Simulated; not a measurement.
CH$_{3}$NOSi: several calculations on one system

### Relaxation

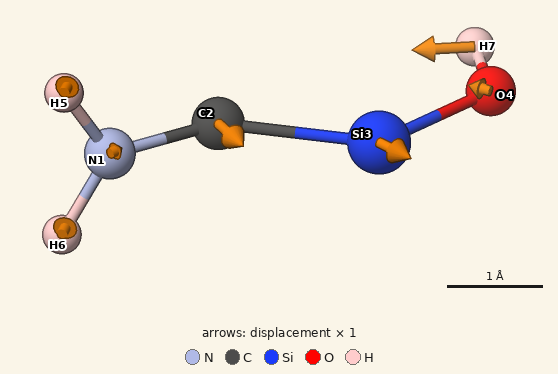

This is a relaxation of CH3NOSi. The starting structure is drawn; orange arrows show the displacements, at their true length. The two geometries are superimposed by the best rigid fit.

The picture is a ball-and-stick view, seen at a tilt.

The run was meant to prepare an end point of a later path (torsion) calculation, from a guessed geometry; whether the relaxed structure still is that end point isn't judged here.

Theory: RHF/cc-pVDZ. Settings: no spin polarisation; force threshold 0.015 eV/Å; at most 40 steps.

Question: What happened in the run?

Answer: The energy falls by 15.0 kcal/mol in 9 accepted moves (10 points after the start). The largest force component goes from 2.1 to 0.014 eV/Å. The line search rejected the trial step at point 6 of the run, counted from 0. H7 moves most after the best rigid fit: 0.68 Å. Largest moves by element: H 0.68 Å, C 0.56 Å, Si 0.49 Å, O 0.28 Å, N 0.19 Å. Some distances before and after: Si3–O4 1.625 → 1.693 Å, C2–Si3 1.736 → 1.784 Å, N1–C2 1.323 → 1.278 Å, O4–H7 0.954 → 0.945 Å. Among the angles between lasting bonds that change: N1–C2–Si3 136.9° → 170.5°, C2–Si3–O4 123.7° → 102.8°, Si3–O4–H7 123.5° → 120.6°.

### Relaxation

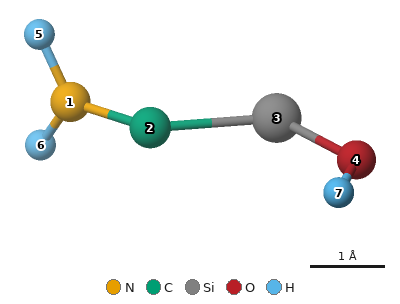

This is the input geometry for a relaxation of CH$_{3}$NOSi. Style: ball-and-stick. Shown at a tilt.

The run was meant to prepare an end point of a later path (torsion) calculation, from a guessed geometry; whether the relaxed structure still is that end point isn't judged here.

Level of theory: RHF/cc-pVDZ.

Input file:
```yaml
crystal:
  periodic: [false, false, false]
  atoms:
    - { symbol: "N", position_ang: [-0.7063, 1.41863, 0.50642] }
    - { symbol: C, position_ang: [-0.18626, 0.357, -0.08786] }
    - { symbol: Si, position_ang: [0.048, -0.19552, -1.71665] }
    - { symbol: O, position_ang: [0.74783, -1.61232, -2.09526] }
    - { symbol: H, position_ang: [-0.16554, 2.25801, 0.68294] }
    - { symbol: H, position_ang: [-1.69382, 1.49163, 0.72287] }
    - { symbol: H, position_ang: [1.06901, -2.23117, -1.44383] }
basis:
  gaussian: { orbitals: cc-pVDZ }
hamiltonian:
  xc: hf
relax:
  f_tol: 0.015
  max_steps: 40
```

Command:
```bash
dft run input.yaml --threads 1 --pin off --max-ram 2048MiB --backend cpu --events-out ev --progress --plain --runs-dir out
```

Question: Predict the outcome.

Answer: The atom that moves furthest after the best rigid fit is H7 (0.69 Å). By element the largest moves are H 0.69 Å, C 0.60 Å, Si 0.50 Å, O 0.28 Å, N 0.18 Å. Among the contacts that change: Si3–O4 1.625 → 1.693 Å, C2–Si3 1.736 → 1.783 Å, N1–C2 1.323 → 1.278 Å, O4–H7 0.954 → 0.945 Å. Among the angles between lasting bonds that change: N1–C2–Si3 136.9° → 170.3°, C2–Si3–O4 123.7° → 102.8°, Si3–O4–H7 123.5° → 120.6°. The energy falls by 0.665 eV in 9 geometry steps. The largest force component goes from 2.1 to 0.0095 eV/Å. Cost: 14 s on 1 thread of Arm Neoverse V2 (shared host), peak memory 0.15 GiB.

The structure at the end:

```xyz
7

N    -0.6397    1.2822    0.4182
C    -0.3237    0.6010   -0.6156
Si   -0.0007   -0.1216   -2.2135
O     0.7421   -1.5907   -1.8183
H    -0.0160    1.9522    0.8385
H    -1.5333    1.1940    0.8745
H     0.8843   -1.8308   -0.9153
```

After the run, drawn alike:

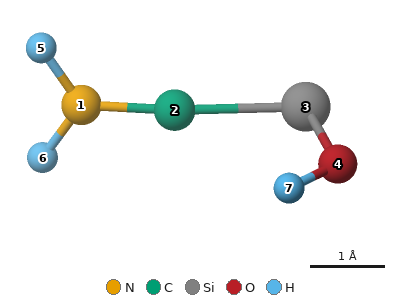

### Path

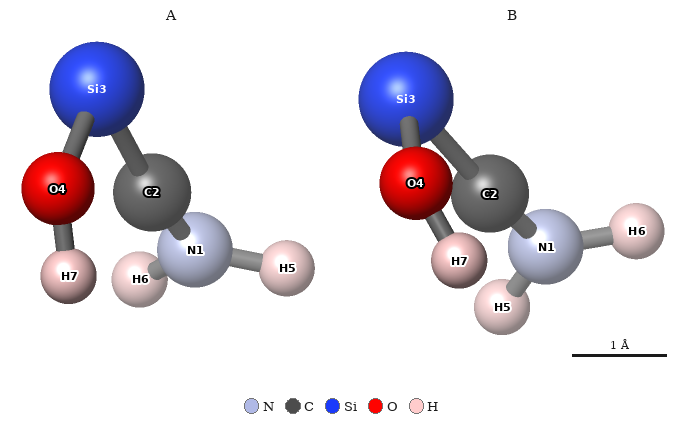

The two relaxed end points of a path for CH3NOSi. A ball-and-stick model, seen from a free direction.

These are results of an electronic-structure code, RHF/cc-pVDZ, not measurements.

Set-up: 7 movable images; climbing image; force threshold 0.05 eV/Å; iteration limit 60.

Start:
```xyz
7

N    -0.6438    1.2916    0.3862
C    -0.0695    0.1509    0.4233
Si    0.7265   -1.4077    0.7698
O     1.0111   -2.0349   -0.7771
H    -0.1300    2.1575    0.3549
H    -1.6458    1.3956    0.3903
H     0.7514   -1.5531   -1.5475
```

End:
```xyz
7

N    -0.6439    1.2919    0.3866
C    -0.0689    0.1514    0.4218
Si    0.7229   -1.4082    0.7691
O     1.0119   -2.0353   -0.7767
H    -1.6458    1.3952    0.3870
H    -0.1307    2.1582    0.3599
H     0.7545   -1.5532   -1.5477
```

Question: What barrier does the band find between them, and by what path?

Answer: The barrier is about 38.4 kJ/mol in both directions, with image 4 at the top; the ends have the same energy. The motion is a rotation about the N1–C2 bond by about 180°. No bond forms or breaks between the ends. Among the angles between lasting bonds that change up to the highest image: N1–C2–Si3 170.5° → 112.2°, C2–Si3–O4 102.8° → 96.6°. The band is converged. At the top, the vibrational analysis gives one imaginary mode (111i cm⁻¹), as a transition state must have.

Energies of the converged images:

```csv
image,path (Å),E (kJ/mol)
0,0.00,0.0
1,0.50,4.2
2,1.01,20.3
3,1.51,34.4
4,2.01,38.4
5,2.52,34.4
6,3.02,20.4
7,3.52,4.2
8,4.02,0.0
```

The geometry at the top of the path:

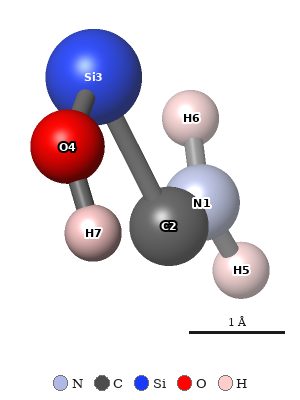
